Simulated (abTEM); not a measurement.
# Intensity of 110 against tilt in KCl

KCl, cubic, space group Pm3̄m (No. 221), a = 3.819 Å. A beam of 200 keV electrons is tilted in steps through the Bragg condition of 110 (1.0 on the axis, a tilt of 4.64 mrad), in a multislice simulation (abTEM) with the atoms at rest. It is also turned 46 mrad off the zone axis [001], so that at the Bragg condition 92 % or more of the intensity stays in the row of reflections through the direct beam and 110.

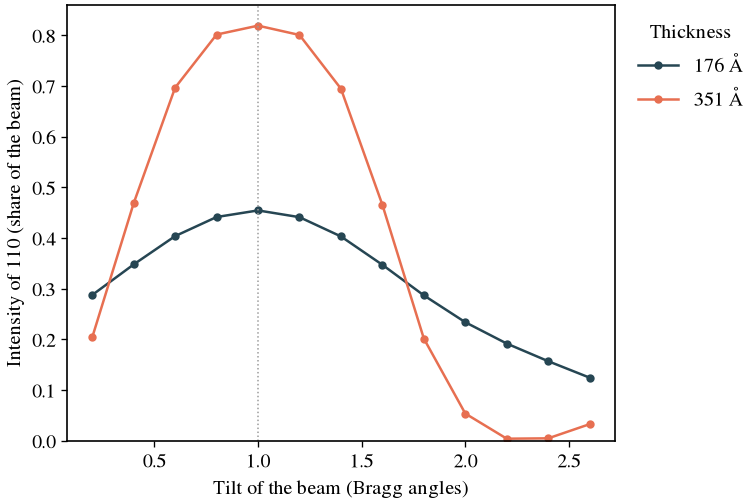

Behind 176 Å the curve is a single broad hump of 45 %. Behind 351 Å the highest value shown is 82 %, at the Bragg condition. KCl normally takes another structure (Fm3̄m).

Measured cost: 25 s on 1 thread of Arm Neoverse N1, shared host (abTEM, rocking curves, KCl).
